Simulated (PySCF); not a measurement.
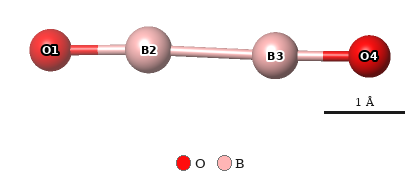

The starting structure (ball-and-stick view, seen at a tilt; atoms are numbered from 1 in the order of the input).

Run report: B₂O₂ (charge +1), geometry relaxation

The run: geometry relaxation of B₂O₂ (diboron dioxide), charge +1, multiplicity 2. Method and program: BP86/def2-SVP, UKS (PySCF 2.14.0).

The atoms were displaced at random from an optimised geometry. The geometry is that of the parent species in another charge or spin state. Figures and captions count atoms from 1; the log counts them from 0 in places.

Input file (run.py)
```python
from pyscf import gto, dft, symm
from pyscf.hessian import thermo
from pyscf.geomopt.geometric_solver import kernel as optimise

mol = gto.Mole()
mol.atom = '''
O     -1.432114     0.865723     3.457881
B     -0.531896     0.312685     1.369197
B      0.496505    -0.374538    -1.396090
O      1.337525    -0.875548    -3.413516
'''
mol.charge = 1
mol.basis = 'def2-svp'
mol.spin = 1
mol.max_memory = 1860
mol.unit = 'bohr'
mol.verbose = 3
mol.build()

calc0 = dft.UKS(mol, xc='bp86')
calc0.conv_tol = 1e-10
calc0.grids.level = 4
calc0 = calc0.newton()
converged, mol_eq = optimise(calc0, maxsteps=80)
print('converged:', converged)
print(mol_eq.tostring())

calc0.reset(mol_eq)
mol = mol_eq
calc0.kernel()
e_final = calc0.e_tot
print('E = %.10f Eh' % e_final)
hess = calc0.Hessian().kernel()
modes = thermo.harmonic_analysis(mol, hess)
thermo.dump_normal_mode(mol, modes)
symm.geom.TOLERANCE = 1e-3  # for the symmetry number
th = thermo.thermo(calc0, modes['freq_au'], 298.15, 101325)
thermo.dump_thermo(mol, th)
```

Run on 1 thread of Arm Neoverse V1, 24 GiB of memory available, shared host.

Run as:
```bash
OMP_NUM_THREADS=1 python run.py
```

The program's output
```
#|     Arguments passed to driver run_optimizer():      |#
customengine              <pyscf.geomopt.geometric_solver.PySCFEngine object>
maxiter                   80
----------------------------------------------------------
Custom engine selected.
Bonds will be generated from interatomic distances less than 1.20 times sum of covalent radii
12 internal coordinates being used (instead of 12 Cartesians)
Internal coordinate system (atoms numbered from 1):
Distance 1-2
Distance 2-3
Distance 3-4
LinearAngleX 1-2-3
LinearAngleY 1-2-3
LinearAngleX 2-3-4
LinearAngleY 2-3-4
Translation-X 1-4
Translation-Y 1-4
Translation-Z 1-4
Rotation-A 1-4
Rotation-B 1-4
Rotation-C 1-4
<class 'geometric.internal.Distance'> : 3
<class 'geometric.internal.LinearAngle'> : 4
<class 'geometric.internal.TranslationX'> : 1
<class 'geometric.internal.TranslationY'> : 1
<class 'geometric.internal.TranslationZ'> : 1
<class 'geometric.internal.RotationA'> : 1
<class 'geometric.internal.RotationB'> : 1
<class 'geometric.internal.RotationC'> : 1
> ===== Optimization Info: ====
> Job type: Energy minimization
> Maximum number of optimization cycles: 80
> Initial / maximum trust radius (Angstrom): 0.100 / 0.300
> Convergence Criteria:
> Will converge when all 5 criteria are reached:
>  |Delta-E| < 1.00e-06
>  RMS-Grad  < 3.00e-04
>  Max-Grad  < 4.50e-04
>  RMS-Disp  < 1.20e-03
>  Max-Disp  < 1.80e-03
> === End Optimization Info ===

Geometry optimization cycle 1
Cartesian coordinates (Angstrom)
 Atom        New coordinates             dX        dY        dZ
   O  -0.757842   0.458121   1.829832    0.000000 -0.000000  0.000000
   B  -0.281467   0.165466   0.724548    0.000000  0.000000  0.000000
   B   0.262739  -0.198197  -0.738779    0.000000  0.000000  0.000000
   O   0.707788  -0.463320  -1.806355    0.000000  0.000000  0.000000

WARN: HOMO -0.450448855544477 >= LUMO -0.450448855544477

converged SCF energy = -199.597156284412  <S^2> = 0.76183676  2S+1 = 2.0118019
--------------- SecondOrderUKS_Scanner gradients ---------------
         x                y                z
0 O     0.0080056301    -0.0052070884    -0.0207179427
1 B     0.0021680328    -0.0009558143    -0.0033565926
2 B     0.0261928916    -0.0159306138    -0.0648310178
3 O    -0.0363637724     0.0220943555     0.0889032248
----------------------------------------------
cycle 1: E = -199.597156284  dE = -199.597  norm(grad) = 0.124075
Step    0 : Gradient = 6.204e-02/9.856e-02 (rms/max) Energy = -199.5971562844
Hessian Eigenvalues: 5.00000e-02 5.00000e-02 5.00000e-02 ... 2.50000e-01 8.75787e-01 1.11842e+00

Geometry optimization cycle 2
Cartesian coordinates (Angstrom)
 Atom        New coordinates             dX        dY        dZ
   O  -0.775309   0.468992   1.877930   -0.017467  0.010871  0.048098
   B  -0.298275   0.174947   0.757876   -0.016808  0.009481  0.033328
   B   0.272262  -0.202649  -0.758103    0.009523 -0.004452 -0.019324
   O   0.732421  -0.479255  -1.868358    0.024634 -0.015935 -0.062003
converged SCF energy = -199.603932882538  <S^2> = 0.76307765  2S+1 = 2.0130352
--------------- SecondOrderUKS_Scanner gradients ---------------
         x                y                z
0 O    -0.0014276823     0.0006274677     0.0015029978
1 B     0.0020934225    -0.0005278017    -0.0004956192
2 B     0.0063777880    -0.0046998638    -0.0194808772
3 O    -0.0070417909     0.0045988327     0.0184710235
----------------------------------------------
cycle 2: E = -199.603932883  dE = -0.0067766  norm(grad) = 0.0293902
Step    1 : Displace = 4.850e-02/6.863e-02 (rms/max) Trust = 1.000e-01 (=) Grad = 1.470e-02/2.103e-02 (rms/max) E (change) = -199.6039328825 (-6.777e-03) Quality = 1.097
Hessian Eigenvalues: 4.99999e-02 5.00000e-02 5.00000e-02 ... 2.53500e-01 8.91824e-01 9.06560e-01

Geometry optimization cycle 3
Cartesian coordinates (Angstrom)
 Atom        New coordinates             dX        dY        dZ
   O  -0.774637   0.468186   1.880525    0.000671 -0.000806  0.002595
   B  -0.302834   0.176362   0.758988   -0.004559  0.001415  0.001112
   B   0.273375  -0.201167  -0.754023    0.001113  0.001482  0.004080
   O   0.735109  -0.481281  -1.876022    0.002688 -0.002025 -0.007663
converged SCF energy = -199.604235929336  <S^2> = 0.76355168  2S+1 = 2.0135061
--------------- SecondOrderUKS_Scanner gradients ---------------
         x                y                z
0 O    -0.0014078939     0.0006657833     0.0018444594
1 B     0.0020160299    -0.0006271245    -0.0012106589
2 B     0.0005986468    -0.0010654911    -0.0047717501
3 O    -0.0012058416     0.0010254243     0.0041362240
----------------------------------------------
cycle 3: E = -199.604235929  dE = -0.000303047  norm(grad) = 0.00745842
Step    2 : Displace = 5.507e-03/8.445e-03 (rms/max) Trust = 1.414e-01 (+) Grad = 3.729e-03/4.926e-03 (rms/max) E (change) = -199.6042359293 (-3.030e-04) Quality = 1.245
Hessian Eigenvalues: 4.99938e-02 5.00000e-02 5.00000e-02 ... 2.50001e-01 7.16341e-01 9.38978e-01

Geometry optimization cycle 4
Cartesian coordinates (Angstrom)
 Atom        New coordinates             dX        dY        dZ
   O  -0.773148   0.466712   1.880815    0.001489 -0.001474  0.000291
   B  -0.306718   0.177301   0.758494   -0.003884  0.000940 -0.000493
   B   0.275253  -0.200054  -0.751559    0.001878  0.001113  0.002465
   O   0.735565  -0.481775  -1.878176    0.000456 -0.000494 -0.002155
converged SCF energy = -199.6042727847  <S^2> = 0.76365933  2S+1 = 2.013613
--------------- SecondOrderUKS_Scanner gradients ---------------
         x                y                z
0 O    -0.0006169570     0.0002273702     0.0003367120
1 B     0.0011499651    -0.0002417902    -0.0000443997
2 B    -0.0010048142     0.0000822647    -0.0000532717
3 O     0.0004720450    -0.0000690841    -0.0002401491
----------------------------------------------
cycle 4: E = -199.604272785  dE = -3.68554e-05  norm(grad) = 0.00179808
Step    3 : Displace = 2.982e-03/3.944e-03 (rms/max) Trust = 2.000e-01 (+) Grad = 8.990e-04/1.176e-03 (rms/max) E (change) = -199.6042727847 (-3.686e-05) Quality = 1.214
Hessian Eigenvalues: 4.99209e-02 5.00000e-02 5.00000e-02 ... 2.50001e-01 8.25891e-01 1.00408e+00

Geometry optimization cycle 5
Cartesian coordinates (Angstrom)
 Atom        New coordinates             dX        dY        dZ
   O  -0.771992   0.465374   1.881158    0.001156 -0.001339  0.000343
   B  -0.309762   0.177873   0.757451   -0.003044  0.000572 -0.001043
   B   0.277267  -0.199299  -0.750400    0.002014  0.000755  0.001158
   O   0.735414  -0.481681  -1.878555   -0.000151  0.000094 -0.000378
converged SCF energy = -199.604282186888  <S^2> = 0.76366515  2S+1 = 2.0136188
--------------- SecondOrderUKS_Scanner gradients ---------------
         x                y                z
0 O    -0.0001934663     0.0000078680    -0.0003715566
1 B     0.0006124898    -0.0000345005     0.0005065803
2 B    -0.0010981717     0.0002880006     0.0008727352
3 O     0.0006793221    -0.0002622938    -0.0010084933
----------------------------------------------
cycle 5: E = -199.604282187  dE = -9.40219e-06  norm(grad) = 0.00209915
Step    4 : Displace = 2.172e-03/3.193e-03 (rms/max) Trust = 2.828e-01 (+) Grad = 1.050e-03/1.432e-03 (rms/max) E (change) = -199.6042821869 (-9.402e-06) Quality = 1.531
Hessian Eigenvalues: 4.70350e-02 5.00000e-02 5.00000e-02 ... 2.50003e-01 9.30709e-01 1.06391e+00

Geometry optimization cycle 6
Cartesian coordinates (Angstrom)
 Atom        New coordinates             dX        dY        dZ
   O  -0.770186   0.462841   1.882184    0.001806 -0.002533  0.001025
   B  -0.315130   0.178689   0.755202   -0.005368  0.000816 -0.002249
   B   0.281179  -0.198013  -0.748939    0.003912  0.001286  0.001461
   O   0.735023  -0.481099  -1.878655   -0.000391  0.000582 -0.000100
converged SCF energy = -199.60429204996  <S^2> = 0.7636504  2S+1 = 2.0136041
--------------- SecondOrderUKS_Scanner gradients ---------------
         x                y                z
0 O     0.0002098806    -0.0001646897    -0.0007978895
1 B    -0.0000389572     0.0001439652     0.0007621969
2 B    -0.0006581966     0.0002838183     0.0010442848
3 O     0.0004872437    -0.0002633485    -0.0010086545
----------------------------------------------
cycle 6: E = -199.60429205  dE = -9.86307e-06  norm(grad) = 0.00205899
Step    5 : Displace = 3.847e-03/5.717e-03 (rms/max) Trust = 3.000e-01 (+) Grad = 1.029e-03/1.267e-03 (rms/max) E (change) = -199.6042920500 (-9.863e-06) Quality = 1.277
Hessian Eigenvalues: 3.94002e-02 5.00000e-02 5.00000e-02 ... 2.50011e-01 9.19534e-01 9.94180e-01

Geometry optimization cycle 7
Cartesian coordinates (Angstrom)
 Atom        New coordinates             dX        dY        dZ
   O  -0.769657   0.461445   1.882966    0.000530 -0.001396  0.000782
   B  -0.317538   0.178842   0.754009   -0.002408  0.000153 -0.001193
   B   0.283111  -0.197398  -0.748639    0.001932  0.000615  0.000300
   O   0.734955  -0.480406  -1.878494   -0.000067  0.000693  0.000161
converged SCF energy = -199.604294618987  <S^2> = 0.76363763  2S+1 = 2.0135915
--------------- SecondOrderUKS_Scanner gradients ---------------
         x                y                z
0 O     0.0001621452    -0.0000984991    -0.0004239586
1 B    -0.0001280517     0.0000970276     0.0003784356
2 B    -0.0001877937     0.0001089238     0.0004322897
3 O     0.0001536902    -0.0001073201    -0.0003866715
----------------------------------------------
cycle 7: E = -199.604294619  dE = -2.56903e-06  norm(grad) = 0.000896336
Step    6 : Displace = 1.720e-03/2.547e-03 (rms/max) Trust = 3.000e-01 (=) Grad = 4.482e-04/4.837e-04 (rms/max) E (change) = -199.6042946190 (-2.569e-06) Quality = 1.213
Hessian Eigenvalues: 3.91517e-02 4.99998e-02 5.00000e-02 ... 2.50002e-01 6.97497e-01 9.43991e-01

Geometry optimization cycle 8
Cartesian coordinates (Angstrom)
 Atom        New coordinates             dX        dY        dZ
   O  -0.769865   0.460827   1.883283   -0.000208 -0.000617  0.000318
   B  -0.317965   0.178629   0.753759   -0.000427 -0.000213 -0.000250
   B   0.283526  -0.197182  -0.748781    0.000414  0.000216 -0.000141
   O   0.735175  -0.479791  -1.878418    0.000219  0.000615  0.000076
converged SCF energy = -199.604294932447  <S^2> = 0.76363478  2S+1 = 2.0135886
--------------- SecondOrderUKS_Scanner gradients ---------------
         x                y                z
0 O     0.0000382738    -0.0000145915    -0.0000750601
1 B    -0.0000375484     0.0000245406     0.0000627302
2 B    -0.0000006501     0.0000077161     0.0000425677
3 O    -0.0000000655    -0.0000175349    -0.0000301164
----------------------------------------------
cycle 8: E = -199.604294932  dE = -3.1346e-07  norm(grad) = 0.000127849
```

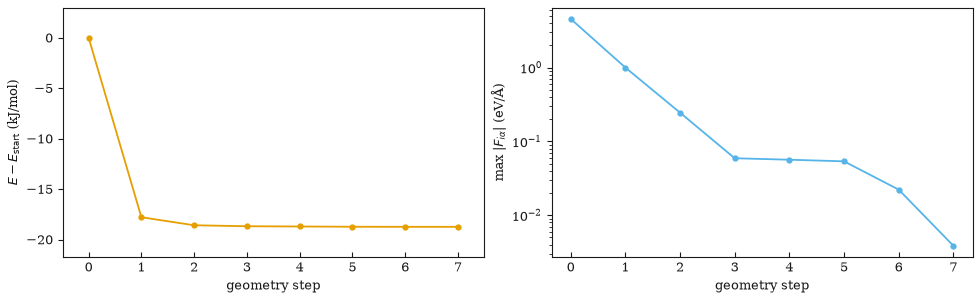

Progress of the relaxation, step by step (steps are counted from 0).

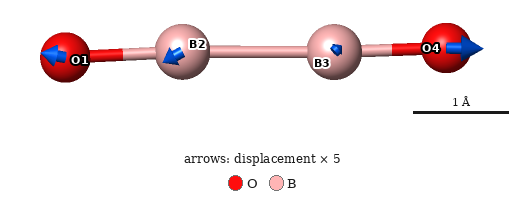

The starting structure with the displacements as blue arrows, magnified 5 times (ball-and-stick view, seen at a tilt). The two geometries are laid on each other by the best rigid fit. The energy falls by 18.7 kJ/mol in 7 geometry steps. Largest force component: 4.6 eV/Å at the start, 0.0039 eV/Å at the end. O4 moves most after the best rigid fit: 0.079 Å. Largest moves by element: O 0.079 Å, B 0.048 Å. Among the contacts that change: B3–O4 1.187 → 1.249 Å, B2–B3 1.603 → 1.662 Å, O1–B2 1.239 → 1.249 Å. Among the angles that change: O1–B2–B3 177.1° → 180.0°, B2–B3–O4 177.8° → 180.0°. (Atoms are counted from 1 in the order of the input.)

```
Step    7 : Displace = 2.664e-04/3.512e-04 (rms/max) Trust = 3.000e-01 (=) Grad = 6.392e-05/8.551e-05 (rms/max) E (change) = -199.6042949324 (-3.135e-07) Quality = 0.961
Hessian Eigenvalues: 3.91517e-02 4.99998e-02 5.00000e-02 ... 2.50002e-01 6.97497e-01 9.43991e-01
Converged! =D

converged: True
O          -0.76986455        0.46082734        1.88328309
B          -0.31796456        0.17862851        0.75375913
B           0.28352562       -0.19718159       -0.74878063
O           0.73517495       -0.47979074       -1.87841801

WARN: HOMO -0.444004664825119 >= LUMO -0.44400466482512

converged SCF energy = -199.604295220153  <S^2> = 0.76363481  2S+1 = 2.0135886
E = -199.6042952202 Eh
Mode                                 0                   1                   2
Irrep
Freq [cm^-1]                      166.8258            181.3854            356.5198
Reduced mass [au]                  12.4364             12.4364             11.1623
Force const [Dyne/A]                0.2039              0.2411              0.8359
Char temp [K]                     240.0252            260.9732            512.9526
Normal mode                   x     y     z       x     y     z       x     y     z
       0   O                 0.08  0.08  0.01    0.07 -0.08  0.05   -0.04 -0.04 -0.01
       1   B                -0.12 -0.11 -0.02   -0.10  0.12 -0.07    0.15  0.13  0.03
       2   B                -0.12 -0.11 -0.02   -0.10  0.12 -0.07   -0.15 -0.13 -0.03
       3   O                 0.08  0.08  0.01    0.07 -0.08  0.05    0.04  0.04  0.01
Mode                                 3                   4                   5
Irrep
Freq [cm^-1]                      440.8643            587.9591           1551.7850
Reduced mass [au]                  11.1624             14.2373             12.4364
Force const [Dyne/A]                1.2783              2.8998             17.6445
Char temp [K]                     634.3056            845.9422           2232.6732
Normal mode                   x     y     z       x     y     z       x     y     z
       0   O                 0.03 -0.04  0.02   -0.06  0.03  0.14    0.04 -0.03 -0.10
       1   B                -0.11  0.15 -0.08   -0.04  0.02  0.10   -0.06  0.04  0.15
       2   B                 0.11 -0.15  0.08    0.04 -0.02 -0.10   -0.06  0.04  0.15
       3   O                -0.03  0.04 -0.02    0.06 -0.03 -0.14    0.04 -0.03 -0.10
Mode                                 6
Irrep
Freq [cm^-1]                     1940.9791
Reduced mass [au]                  11.7962
Force const [Dyne/A]               26.1839
Char temp [K]                    2792.6368
Normal mode                   x     y     z
       0   O                 0.03 -0.02 -0.08
       1   B                -0.07  0.04  0.17
       2   B                 0.07 -0.04 -0.17
       3   O                -0.03  0.02  0.08
temperature 298.1500 [K]
pressure 101325.00 [Pa]
Rotational constants [GHz] 409312517.66213 3.29634 3.29634
Symmetry number 2
Zero-point energy (ZPE) 0.01191 [Eh]   31260.327 [J/mol]
                           tot       elec      trans        rot        vib
Entropy [J/mol/K]       259.667      5.763    158.407     65.255     30.243
Cv [J/mol/K]             53.530      0.000     12.472      8.314     32.744
Cp [J/mol/K]             61.845      0.000     20.786      8.314     32.744
Internal energy [J/mol]                      3718.434   2478.956  36517.374
Internal energy [Eh]   -199.58803  -199.60430
Enthalpy [J/mol]                             6197.391   2478.956  36517.374
Enthalpy [Eh]          -199.58708
Gibbs free energy [J/mol]                  -41031.553 -16976.754  27500.465
Gibbs free energy [Eh] -199.61657
```

Trajectory as extended XYZ (Å, eV, eV/Å), 8 frames, from step=0 to step=7
```
4
Properties=species:S:1:pos:R:3:forces:R:3 step=0 energy=-5431.31531
O    -0.7578    0.4581    1.8298   -0.4117   0.2678   1.0654
B    -0.2815    0.1655    0.7245   -0.1115   0.0491   0.1726
B     0.2627   -0.1982   -0.7388   -1.3469   0.8192   3.3337
O     0.7078   -0.4633   -1.8064    1.8699  -1.1361  -4.5716
4
Properties=species:S:1:pos:R:3:forces:R:3 step=1 energy=-5431.49971
O    -0.7753    0.4690    1.8779    0.0734  -0.0323  -0.0773
B    -0.2983    0.1749    0.7579   -0.1076   0.0271   0.0255
B     0.2723   -0.2026   -0.7581   -0.3280   0.2417   1.0017
O     0.7324   -0.4793   -1.8684    0.3621  -0.2365  -0.9498
4
Properties=species:S:1:pos:R:3:forces:R:3 step=2 energy=-5431.50796
O    -0.7746    0.4682    1.8805    0.0724  -0.0342  -0.0948
B    -0.3028    0.1764    0.7590   -0.1037   0.0322   0.0623
B     0.2734   -0.2012   -0.7540   -0.0308   0.0548   0.2454
O     0.7351   -0.4813   -1.8760    0.0620  -0.0527  -0.2127
4
Properties=species:S:1:pos:R:3:forces:R:3 step=3 energy=-5431.50896
O    -0.7731    0.4667    1.8808    0.0317  -0.0117  -0.0173
B    -0.3067    0.1773    0.7585   -0.0591   0.0124   0.0023
B     0.2753   -0.2001   -0.7516    0.0517  -0.0042   0.0027
O     0.7356   -0.4818   -1.8782   -0.0243   0.0036   0.0123
4
Properties=species:S:1:pos:R:3:forces:R:3 step=4 energy=-5431.50922
O    -0.7720    0.4654    1.8812    0.0099  -0.0004   0.0191
B    -0.3098    0.1779    0.7575   -0.0315   0.0018  -0.0260
B     0.2773   -0.1993   -0.7504    0.0565  -0.0148  -0.0449
O     0.7354   -0.4817   -1.8786   -0.0349   0.0135   0.0519
4
Properties=species:S:1:pos:R:3:forces:R:3 step=5 energy=-5431.50949
O    -0.7702    0.4628    1.8822   -0.0108   0.0085   0.0410
B    -0.3151    0.1787    0.7552    0.0020  -0.0074  -0.0392
B     0.2812   -0.1980   -0.7489    0.0338  -0.0146  -0.0537
O     0.7350   -0.4811   -1.8787   -0.0251   0.0135   0.0519
4
Properties=species:S:1:pos:R:3:forces:R:3 step=6 energy=-5431.50956
O    -0.7697    0.4614    1.8830   -0.0083   0.0051   0.0218
B    -0.3175    0.1788    0.7540    0.0066  -0.0050  -0.0195
B     0.2831   -0.1974   -0.7486    0.0097  -0.0056  -0.0222
O     0.7350   -0.4804   -1.8785   -0.0079   0.0055   0.0199
4
Properties=species:S:1:pos:R:3:forces:R:3 step=7 energy=-5431.50957
O    -0.7699    0.4608    1.8833   -0.0020   0.0008   0.0039
B    -0.3180    0.1786    0.7538    0.0019  -0.0013  -0.0032
B     0.2835   -0.1972   -0.7488    0.0000  -0.0004  -0.0022
O     0.7352   -0.4798   -1.8784    0.0000   0.0009   0.0015
```

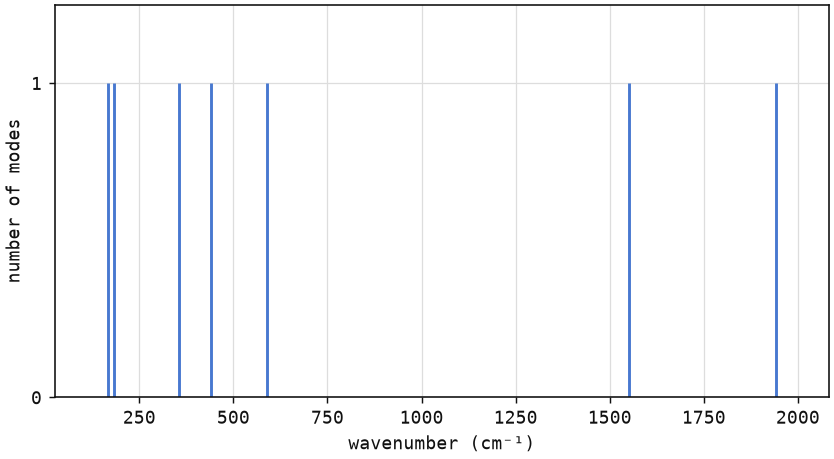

Harmonic vibrational wavenumbers from the force constants; neighbouring modes closer than 8 cm⁻¹ are counted in one stick. 7 modes from 167 to 1941 cm⁻¹, none imaginary.

Results in brief

- outcome: converged
- total energy: −199.604295 hartree
- basis functions: 56
- ⟨S²⟩: 0.764
- zero-point energy: 0.011906 hartree
- wavenumbers, lowest and highest: 167 and 1941 cm⁻¹
- wall time: 4.4 min
- peak memory: 0.98 GiB
